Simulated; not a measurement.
**Run report: Ir12F, geometry relaxation (part 2 of 2)**

Continued. System: Ir12F (slab, 13 atoms in the cell). Method: DFT PBE, scalar-relativistic, plane waves, PAW, no spin polarisation; cutoff 420 eV, 4×4×1 k-mesh, Gaussian smearing of 0.1 eV. The input holds or restrains some coordinates. It belongs to a series of runs on one base structure; here: end point A relaxed.

Output, continued
```
  k-point 0: bands = ["-85.8603", "-85.8202", "-85.8165", "-85.8164", "-85.8048", "-85.3262", "-85.3216", "-85.2904", "-85.2900", "-85.2896", "-85.2895", "-85.2356", "-43.0515", "-43.0307", "-43.0307", "-42.9715", "-42.8791", "-42.8787", "-42.8559", "-42.6968", "-42.6852", "-42.6851", "-42.5580", "-42.5579", "-42.5550", "-42.5406", "-42.4592", "-42.4590", "-42.4377", "-42.4039", "-42.4038", "-42.2127", "-42.2122", "-42.1245", "-42.0845", "-42.0690", "-42.0609", "-42.0607", "-42.0586", "-42.0585", "-42.0156", "-42.0138", "-42.0137", "-41.9830", "-41.9826", "-41.9737", "-41.9172", "-41.9170", "-15.1818", "-3.1177", "-1.1066", "-0.7360", "-0.4156", "-0.4058", "-0.4058", "-0.1544", "-0.1162", "-0.1162", "0.3824", "0.3935", "0.3939", "0.7523", "0.7525", "0.7551", "1.6577", "2.0830", "2.0830", "2.3545", "2.9394", "2.9401", "3.0888", "3.2926", "3.3021", "3.3021", "3.5639", "3.5646", "3.7163", "3.7163", "3.7342", "3.7363", "3.9862", "3.9863", "4.0983", "4.0983", "4.4248", "4.4254", "4.8856", "5.7920", "5.7925", "5.8209", "5.8801", "5.9499", "5.9507", "6.1746", "6.1749", "6.3031", "6.7058", "6.7058", "7.3772", "7.4320", "7.4321", "7.5442", "7.5443", "7.6149", "7.7578", "7.7581", "7.9846", "8.0808", "8.0810", "8.0927", "8.2619", "8.2622", "8.4852", "8.4852", "8.5681", "8.6587", "8.6589", "8.6677", "8.8217", "10.2908", "10.2914", "10.6002", "10.6378", "10.6379", "10.7217", "12.5507", "13.5815"]
  k-point 1: bands = ["-85.8540", "-85.8236", "-85.8177", "-85.8164", "-85.8063", "-85.3208", "-85.3177", "-85.2944", "-85.2938", "-85.2899", "-85.2897", "-85.2367", "-43.0029", "-42.9827", "-42.9564", "-42.9448", "-42.8665", "-42.8612", "-42.8429", "-42.6966", "-42.6741", "-42.6555", "-42.6045", "-42.6010", "-42.5347", "-42.5018", "-42.4825", "-42.4279", "-42.4205", "-42.4140", "-42.3936", "-42.2515", "-42.2034", "-42.1173", "-42.1092", "-42.1045", "-42.1014", "-42.0655", "-42.0541", "-42.0497", "-42.0427", "-42.0222", "-42.0207", "-42.0180", "-41.9989", "-41.9957", "-41.9719", "-41.9375", "-15.1816", "-2.5324", "-0.5259", "-0.4094", "-0.1711", "0.0527", "0.0652", "0.0945", "0.2237", "0.2605", "0.5634", "0.6948", "0.7015", "1.0291", "1.3306", "1.3386", "1.6827", "2.1072", "2.1989", "2.3878", "2.6858", "2.9603", "2.9966", "3.0526", "3.2020", "3.2583", "3.2729", "3.4199", "3.5824", "3.6014", "3.7722", "3.8635", "3.9494", "4.0063", "4.0373", "4.1064", "4.3417", "4.4156", "4.5894", "5.0877", "5.1694", "5.2493", "5.3733", "5.6200", "5.6412", "5.6692", "5.7298", "5.7769", "5.8712", "6.0674", "6.1462", "6.4876", "6.7459", "6.9227", "6.9267", "7.0419", "7.1124", "7.1391", "7.2722", "7.5106", "7.5194", "7.5532", "7.7370", "7.7740", "7.7985", "8.0489", "8.0885", "8.1593", "8.7278", "9.8082", "9.8883", "10.0430", "10.5386", "10.6131", "11.0007", "12.1903", "12.5450", "12.9663", "14.0583"]
  k-point 2: bands = ["-85.8420", "-85.8342", "-85.8179", "-85.8164", "-85.8073", "-85.3117", "-85.3112", "-85.3020", "-85.3011", "-85.2899", "-85.2897", "-85.2378", "-42.9481", "-42.9141", "-42.9133", "-42.8767", "-42.8433", "-42.8283", "-42.7689", "-42.7255", "-42.7028", "-42.6941", "-42.6431", "-42.6320", "-42.5883", "-42.4854", "-42.4764", "-42.4278", "-42.3628", "-42.3613", "-42.2421", "-42.2301", "-42.2151", "-42.2125", "-42.1987", "-42.1841", "-42.1468", "-42.1252", "-42.0750", "-42.0581", "-42.0321", "-42.0310", "-42.0263", "-42.0201", "-42.0183", "-42.0049", "-41.9750", "-41.9708", "-15.1813", "-1.1912", "-1.1722", "0.3356", "0.3574", "0.6393", "0.6975", "0.7415", "0.7684", "0.7891", "0.8249", "1.3026", "1.4171", "1.6296", "1.7665", "1.8677", "1.9447", "1.9622", "2.1764", "2.2473", "2.3108", "2.6066", "2.6335", "2.7278", "2.9149", "3.0317", "3.3041", "3.3935", "3.5473", "3.6191", "3.6209", "3.6802", "3.7990", "4.0009", "4.0166", "4.0750", "4.0912", "4.1282", "4.1380", "4.1774", "4.2520", "4.3463", "4.7453", "4.9756", "5.0582", "5.0734", "5.4311", "5.4913", "5.5116", "5.7380", "5.7496", "5.8725", "5.8808", "5.9438", "6.1126", "6.2042", "6.6560", "6.6974", "6.7442", "6.7583", "6.7909", "7.1026", "7.5289", "7.8147", "7.9019", "7.9387", "8.1917", "8.3401", "9.2601", "9.9656", "10.1778", "10.2475", "10.9959", "11.0112", "12.1712", "12.3939", "12.7794", "13.4587", "14.1125"]
  k-point 9: bands = ["-85.8420", "-85.8342", "-85.8179", "-85.8164", "-85.8073", "-85.3118", "-85.3112", "-85.3022", "-85.3008", "-85.2899", "-85.2897", "-85.2378", "-42.9480", "-42.9141", "-42.9133", "-42.8767", "-42.8432", "-42.8283", "-42.7689", "-42.7256", "-42.7028", "-42.6941", "-42.6431", "-42.6320", "-42.5884", "-42.4854", "-42.4764", "-42.4278", "-42.3629", "-42.3613", "-42.2421", "-42.2300", "-42.2150", "-42.2126", "-42.1987", "-42.1840", "-42.1468", "-42.1250", "-42.0750", "-42.0580", "-42.0322", "-42.0309", "-42.0262", "-42.0201", "-42.0184", "-42.0048", "-41.9751", "-41.9708", "-15.1813", "-1.1912", "-1.1723", "0.3356", "0.3574", "0.6393", "0.6975", "0.7415", "0.7685", "0.7892", "0.8249", "1.3025", "1.4170", "1.6293", "1.7664", "1.8679", "1.9447", "1.9620", "2.1765", "2.2473", "2.3109", "2.6070", "2.6336", "2.7279", "2.9149", "3.0313", "3.3039", "3.3937", "3.5472", "3.6187", "3.6211", "3.6803", "3.7990", "4.0010", "4.0165", "4.0751", "4.0912", "4.1283", "4.1381", "4.1773", "4.2520", "4.3463", "4.7454", "4.9755", "5.0581", "5.0736", "5.4309", "5.4914", "5.5116", "5.7380", "5.7495", "5.8724", "5.8809", "5.9437", "6.1126", "6.2042", "6.6560", "6.6974", "6.7441", "6.7582", "6.7907", "7.1029", "7.5289", "7.8147", "7.9019", "7.9383", "8.1917", "8.3403", "9.2601", "9.9658", "10.1778", "10.2475", "10.9958", "11.0112", "12.1715", "12.3937", "12.7793", "13.4583", "14.1125"]
--- Relaxed structure (5 steps of the walk, 4 accepted, 0 SCFs on fresh bases) ---
  F+E_penalty+E_count = -144024.37334047 eV   max|allowed force component| = 1.177e-2 eV/Å
  atoms:
    - { symbol: Ir, position: [0.1666667, 0.16666669999999997, 0.06084929999999999] }
    - { symbol: Ir, position: [0.6666667, 0.16666669999999997, 0.06084929999999999] }
    - { symbol: Ir, position: [0.1666667, 0.6666666999999998, 0.06084929999999999] }
    - { symbol: Ir, position: [0.6666667, 0.6666666999999998, 0.06084929999999999] }
    - { symbol: Ir, position: [-0.1683603040502506, 0.3341812461575249, 0.19451651947180995] }
    - { symbol: Ir, position: [0.3341910394413486, 0.3342025739844915, 0.19445229007932463] }
    - { symbol: Ir, position: [-0.16666674172904328, 0.8333325627616037, 0.19352437175005038] }
    - { symbol: Ir, position: [0.33419709336560105, 0.8315960038419316, 0.19443200657219675] }
    - { symbol: Ir, position: [-0.0005132579078967067, -0.0005789067842899038, 0.32576400851780074] }
    - { symbol: Ir, position: [0.500977415207885, -0.000498409686942021, 0.325781684497924] }
    - { symbol: Ir, position: [-0.0005393293919277453, 0.5011260640033737, 0.3257586219109834] }
    - { symbol: Ir, position: [0.5000546336864419, 0.499961231798325, 0.33142753062826236] }
    - { symbol: F, position: [0.49951860924778185, 0.5003365620534436, 0.45093995338977166] }
```

Trajectory as extended XYZ (Å, eV, eV/Å), 5 frames, from step=1 to step=5
```
13
Lattice="5.4306 0.0000 0.0000 2.7153 4.7030 0.0000 0.0000 0.0000 16.4340" Properties=species:S:1:pos:R:3:forces:R:3 step=1 energy=-144024.26662
Ir    1.3576    0.7838    1.0000    0.0111  -0.0105  -0.0963
Ir    4.0729    0.7838    1.0000    0.0042   0.1181   0.4299
Ir    2.7153    3.1353    1.0000    0.1051  -0.0624   0.4396
Ir    5.4306    3.1353    1.0000   -0.1003  -0.0644   0.4325
Ir    0.0000    1.5677    3.2170   -0.0672   0.0380   0.1368
Ir    2.7153    1.5677    3.2170    0.0612   0.0313   0.0806
Ir    1.3576    3.9192    3.2170   -0.0086   0.0081   0.1305
Ir    4.0729    3.9192    3.2170    0.0028  -0.0662   0.0633
Ir    0.0000    0.0000    5.4341   -0.0462   0.0080  -0.6083
Ir    2.7153    0.0000    5.4341    0.0469  -0.0187  -0.6070
Ir    1.3576    2.3515    5.4341   -0.0228   0.0319  -0.6085
Ir    4.0729    2.3515    5.4341   -0.0489   0.0468   1.0528
F     4.0156    2.4063    7.4641    0.0627  -0.0599  -0.8463
13
Lattice="5.4306 0.0000 0.0000 2.7153 4.7030 0.0000 0.0000 0.0000 16.4340" Properties=species:S:1:pos:R:3:forces:R:3 step=2 energy=-144024.21878 accepted=F
Ir    1.3576    0.7838    1.0000   -0.0106   0.0102  -0.5611
Ir    4.0729    0.7838    1.0000   -0.0003   0.2799  -0.5380
Ir    2.7153    3.1353    1.0000    0.2126  -0.1225  -0.5422
Ir    5.4306    3.1353    1.0000   -0.2353  -0.1353  -0.5387
Ir   -0.0146    1.5772    3.1603   -0.0004   0.0043  -0.2029
Ir    2.7232    1.5767    3.1550   -0.0046   0.0143  -0.1341
Ir    1.3542    3.9225    3.1377    0.0189  -0.0179  -0.3570
Ir    4.0700    3.9098    3.1534   -0.0112  -0.0033  -0.1130
Ir   -0.0085    0.0043    5.2401   -0.0081  -0.0438   1.0323
Ir    2.7152    0.0023    5.2392    0.0138  -0.0175   1.0452
Ir    1.3516    2.3589    5.2404    0.0258   0.0310   1.0277
Ir    4.0684    2.3558    5.3897   -0.0166   0.0161   0.2713
F     4.0449    2.3783    7.3747    0.0161  -0.0155  -0.3871
13
Lattice="5.4306 0.0000 0.0000 2.7153 4.7030 0.0000 0.0000 0.0000 16.4340" Properties=species:S:1:pos:R:3:forces:R:3 step=3 energy=-144024.36945
Ir    1.3576    0.7838    1.0000   -0.0018   0.0017  -0.2489
Ir    4.0729    0.7838    1.0000    0.0009   0.2084   0.0514
Ir    2.7153    3.1353    1.0000    0.1681  -0.0973   0.0528
Ir    5.4306    3.1353    1.0000   -0.1769  -0.1034   0.0519
Ir   -0.0075    1.5726    3.1968   -0.0261   0.0158  -0.0933
Ir    2.7193    1.5724    3.1934    0.0252   0.0174  -0.0701
Ir    1.3559    3.9208    3.1802    0.0039  -0.0037  -0.0747
Ir    4.0714    3.9144    3.1924   -0.0019  -0.0305  -0.0631
Ir   -0.0054    0.0018    5.3441   -0.0156  -0.0191   0.0774
Ir    2.7164    0.0006    5.3442    0.0164  -0.0119   0.0756
Ir    1.3544    2.3563    5.3441    0.0067   0.0238   0.0778
Ir    4.0707    2.3536    5.4243   -0.0129   0.0124  -0.0222
F     4.0482    2.3751    7.3798    0.0140  -0.0134   0.1853
13
Lattice="5.4306 0.0000 0.0000 2.7153 4.7030 0.0000 0.0000 0.0000 16.4340" Properties=species:S:1:pos:R:3:forces:R:3 step=4 energy=-144024.37306
Ir    1.3576    0.7838    1.0000   -0.0028   0.0027  -0.2089
Ir    4.0729    0.7838    1.0000    0.0004   0.2108   0.0704
Ir    2.7153    3.1353    1.0000    0.1733  -0.1002   0.0700
Ir    5.4306    3.1353    1.0000   -0.1801  -0.1046   0.0704
Ir   -0.0081    1.5728    3.1979   -0.0009   0.0007  -0.0430
Ir    2.7209    1.5726    3.1954    0.0028   0.0025  -0.0201
Ir    1.3565    3.9203    3.1808    0.0029  -0.0028  -0.0131
Ir    4.0718    3.9126    3.1946   -0.0006  -0.0044  -0.0130
Ir   -0.0050    0.0005    5.3514   -0.0110  -0.0209   0.0198
Ir    2.7176   -0.0005    5.3516    0.0106  -0.0096   0.0171
Ir    1.3555    2.3562    5.3514    0.0096   0.0218   0.0206
Ir    4.0717    2.3527    5.4413   -0.0100   0.0094   0.0617
F     4.0620    2.3619    7.4078    0.0057  -0.0055  -0.0321
13
Lattice="5.4306 0.0000 0.0000 2.7153 4.7030 0.0000 0.0000 0.0000 16.4340" Properties=species:S:1:pos:R:3:forces:R:3 step=5 energy=-144024.37334
Ir    1.3576    0.7838    1.0000   -0.0002   0.0002  -0.2035
Ir    4.0729    0.7838    1.0000    0.0013   0.2075   0.0700
Ir    2.7153    3.1353    1.0000    0.1793  -0.1040   0.0689
Ir    5.4306    3.1353    1.0000   -0.1788  -0.1052   0.0697
Ir   -0.0069    1.5717    3.1967    0.0001  -0.0004  -0.0058
Ir    2.7223    1.5718    3.1956   -0.0024  -0.0028   0.0045
Ir    1.3576    3.9192    3.1804   -0.0011   0.0010   0.0114
Ir    4.0729    3.9110    3.1953    0.0009   0.0044   0.0078
Ir   -0.0044   -0.0027    5.3536    0.0012   0.0028  -0.0055
Ir    2.7192   -0.0023    5.3539    0.0024  -0.0008  -0.0118
Ir    1.3578    2.3568    5.3535   -0.0013  -0.0040  -0.0035
Ir    4.0731    2.3513    5.4467   -0.0026   0.0023  -0.0037
F     4.0712    2.3531    7.4108    0.0012  -0.0011   0.0015
```

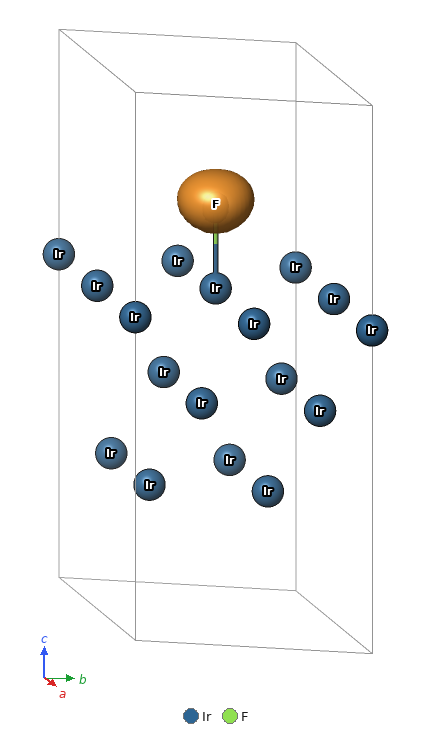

Fig. 1: Isosurface of the electron localisation function at 0.7 (orange), seen slightly off an axis. Only the valence region is drawn (cores and ρ < 0.01 e/Å³ removed). Sticks mark near contacts. Along the contacts the grid gives the following. Ir–F (1.96 Å): the ELF peaks at about 0.75 in the valence shell of F, 0.6 Å from its nucleus, and drops to about 0.20 between the two atoms (no shared pair; the contact is polar). In a PAW calculation such maps are meaningful between the atoms, not at the nuclei.

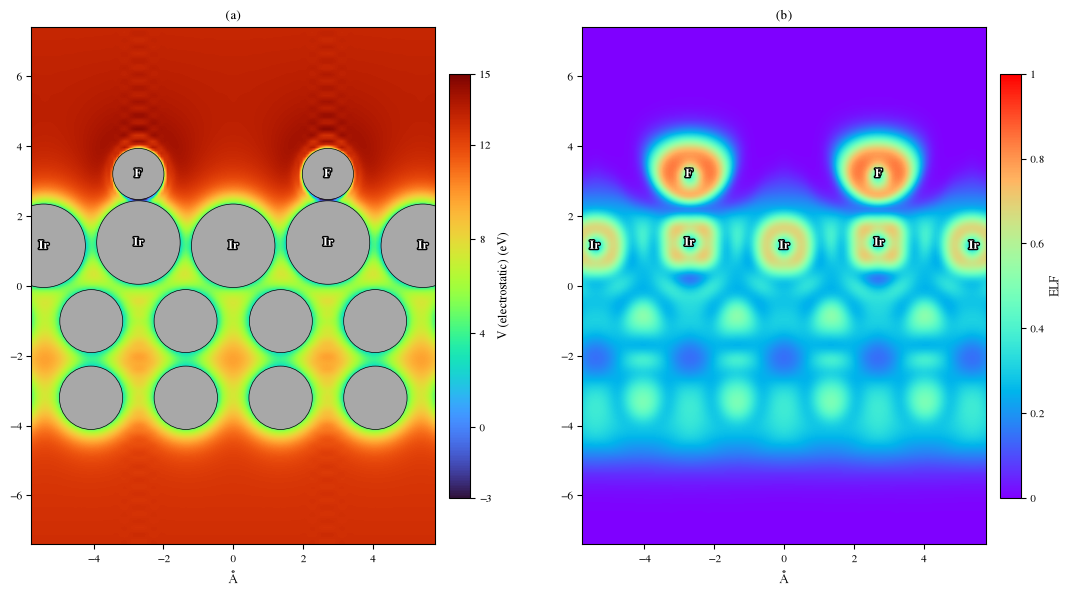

Fig. 2: (a) electrostatic potential (local pseudopotential plus Hartree) felt by an electron; (b) electron localisation function on the (110) plane of the calculation cell, a cut from vacuum to vacuum. Grey discs, where drawn, cover atomic cores. Ir–F (1.96 Å): the ELF peaks at about 0.75 in the valence shell of F, 0.6 Å from its nucleus, and drops to about 0.20 between the two atoms (no shared pair; the contact is polar). The strong features right at Ir lie inside the PAW spheres (semicore, d or f shells) and say nothing about bonding.

The run was set up as follows.

The input
```yaml
crystal:
  lattice:
    - [5.43058, 0.0, 0.0]
    - [2.71529, 4.70302, 0.0]
    - [0.0, 0.0, 16.43405]
  atoms:
    - { symbol: Ir, position: [0.1666667, 0.1666667, 0.0608493] }
    - { symbol: Ir, position: [0.6666667, 0.1666667, 0.0608493] }
    - { symbol: Ir, position: [0.1666667, 0.6666667, 0.0608493] }
    - { symbol: Ir, position: [0.6666667, 0.6666667, 0.0608493] }
    - { symbol: Ir, position: [-0.1666667, 0.3333333, 0.1957536] }
    - { symbol: Ir, position: [0.3333333, 0.3333333, 0.1957536] }
    - { symbol: Ir, position: [-0.1666667, 0.8333333, 0.1957536] }
    - { symbol: Ir, position: [0.3333333, 0.8333333, 0.1957536] }
    - { symbol: Ir, position: [0.0, 0.0, 0.330658] }
    - { symbol: Ir, position: [0.5, 0.0, 0.330658] }
    - { symbol: Ir, position: [0.0, 0.5, 0.330658] }
    - { symbol: Ir, position: [0.5, 0.5, 0.330658] }
    - { symbol: F, position: [0.4836118, 0.5116545, 0.454182] }
basis:
  ecutwfc: 420.0
kpoints:
  mp_grid: { grid: [4, 4, 1] }
hamiltonian:
  xc: pbe
scf:
  occupations: { method: gaussian, width: 0.1 }
  lower_state_search: "off"
relax:
  f_tol: 0.03
  max_steps: 60
  adjacent_minimum: "off"
  constraints: [{ sites: [0, 1, 2, 3] }]
output:
  write_density: true
  write_potential: true
  elf: true
  volumetric_format: npy
```

Launch command:
```bash
dft run input.yaml --threads 4 --pin off --max-ram 10240MiB --backend cpu --events-out ev --progress --plain --runs-dir out
```

Results in brief

```json
{"quantity": "outcome", "value": "converged under the restraints of the input"}
{"quantity": "electrons treated", "value": "211"}
{"quantity": "free energy", "value": "−144024.3733 eV"}
{"quantity": "Fermi energy", "value": "7.108 eV"}
{"quantity": "final volume", "value": "419.73 Å³"}
{"quantity": "largest force (length of the vector) at the end, held atoms and coordinates included", "value": "0.219 eV/Å"}
{"quantity": "hardware", "value": "4 threads of Arm Neoverse V2, 24 GiB of memory available, shared host"}
{"quantity": "wall time", "value": "56 s (CPU time 3.6 min)"}
{"quantity": "peak memory", "value": "1.6 GiB"}
```

Notes

The program warns: the exchange-correlation potential is rough where the density is thin. Spin–orbit coupling is left out, which matters for Ir. The cell holds an odd number of electrons but the run has no spin polarisation.
